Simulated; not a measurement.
H$_{9}$ClO$_{4}$: several calculations on one system

**1. Relaxation**

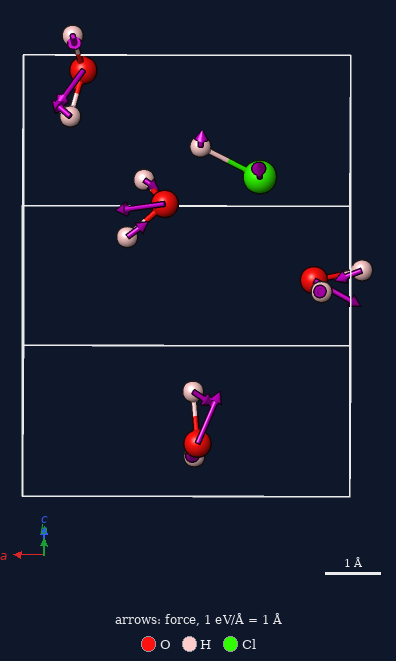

Starting geometry of an amorphous cell of composition H9ClO4 with the computed forces as purple arrows. A ball-and-stick model of the cell of the calculation, seen from a free direction.

The cell holds 4 H2O + 1 HCl. The run prepares the start of a later molecular dynamics calculation, from a guessed geometry.

Method: DFT r2SCAN-D3(BJ), scalar-relativistic, plane waves, PAW. Set-up: plane-wave cutoff 500 eV; k-point mesh 1 × 1 × 1; occupations fermi dirac; smearing width 0.02 eV; no spin polarisation; atoms relaxed in a fixed cell; force threshold 0.3 eV/Å; at most 15 steps.

> Is this structure relaxed? If not, where do the atoms go?

It isn't relaxed: the largest force vector, on an O atom, is 1.09 eV/Å. The final displacements follow the starting forces only in part (cosine between the two patterns 0.40). The energy falls by 147 meV per atom in 12 geometry steps. The largest force component left free by the constraints goes from 0.94 to 0.2 eV/Å. The largest moves, 1.13 Å, are those of H atoms. By element the largest moves are H 1.13 Å, O 0.74 Å, Cl 0.50 Å. The cell stays as it was. Among the contacts that change: Cl–H 1.280 → 1.338 Å, H–O 0.969 → 0.976 Å. The run took 72 s on 1 thread of Intel(R) Xeon(R) Platinum 8488C (Sapphire Rapids) (shared host), peak memory 0.57 GiB.

Limits of the set-up: the program's low-accuracy preset was used; the periodic images lie only 6.1 Å apart, so the values are limited by the cell's size.

**2. Dynamics**

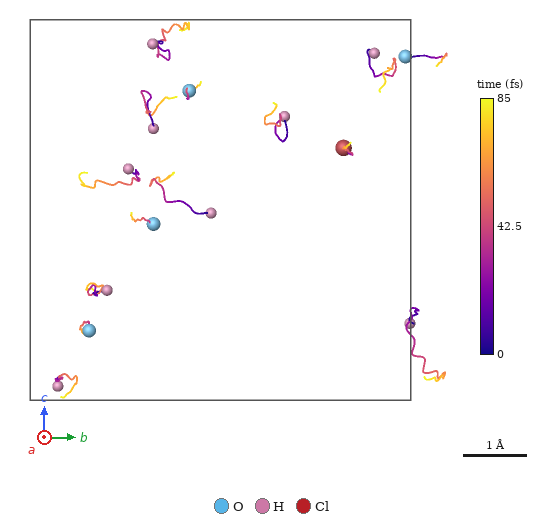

First-principles dynamics of a periodic cell with 4 H2O + 1 HCl at 0.811 g/cm³, 85 fs long. Lines trace each atom's path, coloured by time; spheres stand at the starting positions. Seen along the a axis in the simulation cell.

Level of theory: DFT r2SCAN-D3(BJ), scalar-relativistic, plane waves, PAW. Set-up: plane-wave cutoff 500 eV; k-point mesh 1 × 1 × 1; Fermi-Dirac smearing 0.02 eV; low-accuracy preset; Langevin thermostat (NVT); set temperature 700 K; time step 0.5 fs; friction 0.02 per fs.

Q: How do the atoms move?

A: Root-mean-square distances from the starting positions over the second half, with the common drift of all atoms taken out: H 0.74 Å, Cl 0.59 Å, O 0.38 Å. The heavy atoms stay within a fraction of a molecule's size of their starting places; so short a run doesn't tell a liquid from a solid. Bond changes: one H–O bond forms at about 82 fs. Over the second half the temperature averages 633 K (spread ±71 K). The potential energy still changes at the end, so equilibrium isn't shown. The potential energy in the second half lies on average 38.3 meV per atom above the first frame.

Limits of the set-up: the program's low-accuracy preset was used; the periodic images lie only 6.1 Å apart, so the values are limited by the cell's size.

The run took 13 min on 1 thread of Intel(R) Xeon(R) Platinum 8488C (Sapphire Rapids) (shared host), peak memory 0.57 GiB.

**3. Dynamics**

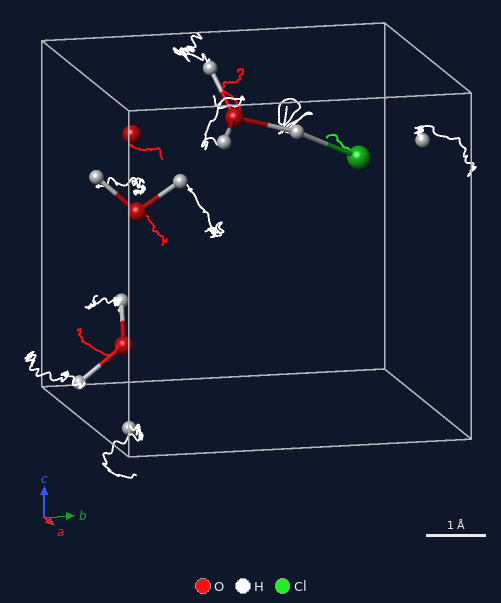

First-principles dynamics of a periodic cell with 4 H2O + 1 HCl at 0.811 g/cm³, 125 fs long. It starts from the last geometry of an earlier run, with fresh velocities. Lines trace each atom's path, in the colour of its element; spheres stand at the starting positions. Seen slightly off an axis in the simulation cell.

Level of theory: DFT r2SCAN-D3(BJ), scalar-relativistic, plane waves, PAW. Settings: plane-wave cutoff 500 eV; k-point mesh 1 × 1 × 1; Fermi-Dirac smearing 0.02 eV; low-accuracy preset; Nosé-Hoover thermostat (NVT); set temperature 700 K; time step 0.5 fs; thermostat time 100.0 fs.

The input:
```yaml
accuracy: low
crystal:
  lattice:
    - [6.057775, 0.0, 0.0]
    - [0.0, 6.057775, 0.0]
    - [0.0, 0.0, 6.057775]
  atoms:
    - { symbol: O, position: [0.37020142, 0.1454947, 0.18713586] }
    - { symbol: H, position: [0.32356691, 0.02732406, 0.07652293] }
    - { symbol: H, position: [0.2565273, 0.16729647, 0.29231568] }
    - { symbol: O, position: [0.47824203, 0.44135355, 0.85238146] }
    - { symbol: H, position: [0.61064733, 0.37689131, 0.81158948] }
    - { symbol: H, position: [0.42220453, 0.38394093, 0.98703736] }
    - { symbol: O, position: [0.08101297, 0.25751615, 0.50881249] }
    - { symbol: H, position: [0.15257629, 0.36539242, 0.60607407] }
    - { symbol: H, position: [0.06524139, 0.14266349, 0.61155703] }
    - { symbol: O, position: [0.81073743, 1.05763993, 0.89092548] }
    - { symbol: H, position: [0.78227318, 0.91246724, 0.82420587] }
    - { symbol: H, position: [0.72184096, 1.07217356, 1.02286669] }
    - { symbol: Cl, position: [0.35465241, 0.83493955, 0.69191288] }
    - { symbol: H, position: [0.45059393, 0.62995082, 0.79577645] }
basis:
  ecutwfc: 500.0
kpoints:
  mp_grid: { grid: [1, 1, 1] }
hamiltonian:
  xc: r2scan
  dispersion: d3bj
scf:
  occupations: { method: fermi_dirac, width: 0.02 }
  lower_state_search: "off"
md:
  timestep: 0.5
  n_steps: 250
  ensemble: nvt_nose_hoover
  temperature: 700.0
  initial_velocities: maxwell_boltzmann
  seed: 530873
  nose_hoover: { tau: 100.0, chain_length: 1 }
```

Command:
```bash
dft run input.yaml --threads 1 --pin off --max-ram 3072MiB --backend cpu --events-out ev --progress --plain --runs-dir out
```

Question: Describe the motion.

Answer: Root-mean-square distances from the starting positions over the second half, with the common drift of all atoms taken out: H 0.86 Å, O 0.69 Å, Cl 0.47 Å. The heavy atoms stay within a fraction of a molecule's size of their starting places; so short a run doesn't tell a liquid from a solid. Bond changes: one H–O bond breaks at about 34 fs. The conserved quantity stays between −0.19 and 0.85 meV per atom of its start. A straight-line fit has a slope that amounts to +0.09 meV per atom over 125 fs (0.1 % of the mean kinetic energy), and the ripple about it is 2.1 % of the kinetic energy's fluctuation. With a drift under 2 % and a ripple under 7 %, the integration is accurate.

Limits of the set-up: the program's low-accuracy preset was used; the periodic images lie only 6.1 Å apart, so the values are limited by the cell's size.

The run took 16 min on 1 thread of Intel(R) Xeon(R) Platinum 8488C (Sapphire Rapids) (shared host), peak memory 0.57 GiB.
